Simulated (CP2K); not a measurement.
# MNDO run of BH2F (SMILES [H]B([H])F)

What is the energy difference between two shapes of BH2F at MNDO? 

Program for the calculation: CP2K 2026.2.

2 further runs of the same task are left out: 2 set aside as unsound or not needed.

### 1 The structure to begin with

BH2F has 4 atoms, charge 0, and is taken as a singlet. SMILES: `[H]B([H])F`. The shape is that of a GFN2-xTB optimisation.

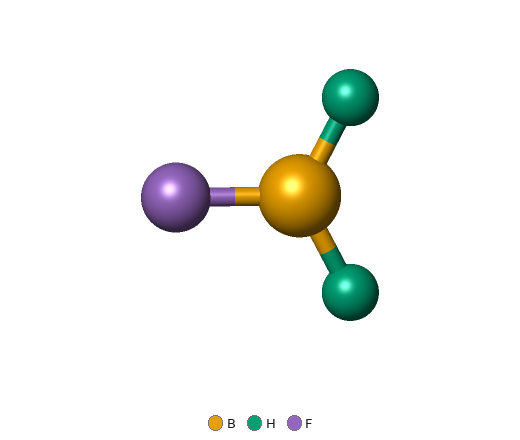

The structure, seen from a chosen angle (boron amber, hydrogen teal, fluorine purple).

### 2 A single-point energy at MNDO

Contents of calc.inp:

```
&GLOBAL
  PROJECT_NAME calc
  RUN_TYPE ENERGY
  PRINT_LEVEL MEDIUM
&END GLOBAL

&FORCE_EVAL
  METHOD QUICKSTEP
  &DFT
    &QS
      METHOD MNDO
      EPS_DEFAULT 1.0E-10
      &SE
        &COULOMB
          CUTOFF [angstrom] 50
          RC_RANGE [angstrom] 0
        &END COULOMB
        &EXCHANGE
          CUTOFF [angstrom] 50
          RC_RANGE [angstrom] 0
        &END EXCHANGE
      &END SE
    &END QS
    &POISSON
      PERIODIC NONE
      POISSON_SOLVER ANALYTIC
    &END POISSON
    &SCF
      SCF_GUESS ATOMIC
      EPS_SCF 1.0E-07
      MAX_SCF 80
      ADDED_MOS 2
      &DIAGONALIZATION
        ALGORITHM STANDARD
      &END DIAGONALIZATION
      &MIXING
        METHOD DIRECT_P_MIXING
        ALPHA 0.4
      &END MIXING
    &END SCF
    &PRINT
      &MOMENTS
        PERIODIC F
        REFERENCE COM
        MAX_MOMENT 1
      &END MOMENTS
      &MO ON
        ENERGIES T
        OCCUPATION_NUMBERS T
        NDIGITS 6
        &EACH
          QS_SCF 0
        &END EACH
        ADD_LAST NUMERIC
      &END MO
      &HIRSHFELD OFF
      &END HIRSHFELD
    &END PRINT
  &END DFT
  &SUBSYS
    &CELL
      ABC 13.8 14.1 12
      PERIODIC NONE
    &END CELL
    &COORD
      B      6.655850     7.106810     6.002510
      H      7.824280     7.023640     6.017540
      H      6.047590     8.107790     5.982460
      F      5.975720     5.992210     6.005140
    &END COORD
  &END SUBSYS
&END FORCE_EVAL
```

On the command line:

```sh
$ OMP_NUM_THREADS=1 cp2k.psmp -i calc.inp -o calc.out
```

The log of the run:

```text
CP2K| version string:                                       CP2K version 2026.2
[...]
 GLOBAL| Method name                                                        CP2K
[...]
 GLOBAL| Run type                                                         ENERGY
[...]
                             - Atoms:                                          4
[...]
                             - Spherical basis functions:                     10
[...]
 Number of electrons:                                                         12
[...]
     1 P_Mix/Diag. 0.40E+00    0.0     0.68221905       -18.6454163929 -1.86E+01
[...]
    15 DIIS/Diag.  0.84E-07    0.0     0.00000007       -21.3055564244 -1.07E-12
  *** SCF run converged in    15 steps ***
  Core-core repulsion energy [eV]:                            339.97365481240655
  Core Hamiltonian energy [eV]:                              -952.68927440175514
  Two-electron integral energy [eV]:                           65.92389089413597
  Electronic energy [eV]:                                    -919.72732895468721
  Total energy [eV]:                                         -579.75367414228060
  Atomic reference energy [eV]:                               576.03465210338345
  Heat of formation [kcal/mol]:                               -85.76269241083573
[...]
 SE_DIPOLE| Moment [Debye]         -0.36884316      -0.60472165      -0.00066219
 SE_DIPOLE| Derivative [a.u.]       0.00000000       0.00000000       0.00000000
 ENERGY| Total FORCE_EVAL ( QS ) energy [hartree]            -21.305556424415183
[...]
```

Run time: 0.45 s. Hardware: 1 thread of Arm Neoverse N1, shared host; peak memory 0.13 GiB.

### 3 The distorted shape

Contents of calc.inp:

```
&GLOBAL
    PROJECT calc
    RUN_TYPE ENERGY
    PRINT_LEVEL MEDIUM
&END

&FORCE_EVAL
    METHOD Quickstep
    &DFT
        CHARGE 0
        MULTIPLICITY 1
        # Quickstep
        &QS
            METHOD MNDO
            EPS_DEFAULT 1.0E-10
            &SE
                &COULOMB
                    CUTOFF [angstrom] 50
                    RC_RANGE [angstrom] 0
                &END
                &EXCHANGE
                    CUTOFF [angstrom] 50
                    RC_RANGE [angstrom] 0
                &END
            &END
        &END
        &POISSON
            PERIODIC NONE
            POISSON_SOLVER ANALYTIC
        &END
        &SCF
            SCF_GUESS ATOMIC
            EPS_SCF 1.0E-07
            MAX_SCF 80
            ADDED_MOS 2
            &DIAGONALIZATION
                ALGORITHM STANDARD
            &END
            &MIXING
                METHOD DIRECT_P_MIXING
                ALPHA 0.4
            &END
        &END
        &PRINT
            &MOMENTS
                PERIODIC F
                REFERENCE COM
                MAX_MOMENT 1
            &END
            &MO ON
                ENERGIES T
                OCCUPATION_NUMBERS T
                NDIGITS 6
                &EACH
                    QS_SCF 0
                &END
                ADD_LAST NUMERIC
            &END
            &HIRSHFELD OFF
            &END
        &END
    &END
    &SUBSYS
        &CELL
            ABC [angstrom] 13.8 14.1 12.1
            PERIODIC NONE
        &END
        &COORD
            B      6.684077     7.240490     5.990280
            H      7.824432     7.028374     6.087339
            H      6.040955     8.108870     6.097886
            F      5.975569     5.991130     6.109720
        &END
    &END
&END
```

On the command line:

```sh
$ OMP_NUM_THREADS=1 cp2k.psmp -i calc.inp > calc.out 2>&1
```

The log of the run:

```text
CP2K| version string:                                       CP2K version 2026.2
[...]
 GLOBAL| Method name                                                        CP2K
[...]
 GLOBAL| Run type                                                         ENERGY
[...]
                             - Atoms:                                          4
[...]
                             - Spherical basis functions:                     10
[...]
 Number of electrons:                                                         12
[...]
     1 P_Mix/Diag. 0.40E+00    0.0     0.69698002       -18.7521227993 -1.88E+01
[...]
    16 DIIS/Diag.  0.44E-07    0.0     0.00000005       -21.2763539157 -3.91E-14
  *** SCF run converged in    16 steps ***
  Core-core repulsion energy [eV]:                            327.47211423245130
  Core Hamiltonian energy [eV]:                              -957.34896733306232
  Two-electron integral energy [eV]:                          101.83563926556475
  Electronic energy [eV]:                                    -906.43114770027989
  Total energy [eV]:                                         -578.95903346782859
  Atomic reference energy [eV]:                               576.03465210338345
  Heat of formation [kcal/mol]:                               -67.43784167658794
[...]
 SE_DIPOLE| Moment [Debye]         -0.72743918      -1.44917784       0.33787405
 SE_DIPOLE| Derivative [a.u.]       0.00000000       0.00000000       0.00000000
 ENERGY| Total FORCE_EVAL ( QS ) energy [hartree]            -21.276353915691594
[...]
```

It took 0.42 s on 1 thread of Arm Neoverse N1, shared host; peak memory 0.13 GiB.

### 4 Outcome

At MNDO:

| quantity | value |
| --- | --- |
| first shape: total energy | -21.30556 Eh |
| first shape: dipole moment | 0.71 D |
| first shape: HOMO energy | -12.63 eV |
| first shape: LUMO energy | 1.35 eV |
| first shape: HOMO–LUMO gap | 13.98 eV |
| first shape: heat of formation | -85.8 kcal/mol |
| distorted shape: total energy | -21.27635 Eh |
| distorted shape: dipole moment | 1.66 D |
| distorted shape: HOMO energy | -13.12 eV |
| distorted shape: LUMO energy | 0.63 eV |
| distorted shape: HOMO–LUMO gap | 13.75 eV |
| distorted shape: heat of formation | -67.4 kcal/mol |
| energy change with the atoms displaced | 0.795 eV |

What this shows: With the atoms displaced the energy rises by 0.79 eV (76.7 kJ/mol). The first shape isn't relaxed at this level, so the change isn't measured from a minimum.
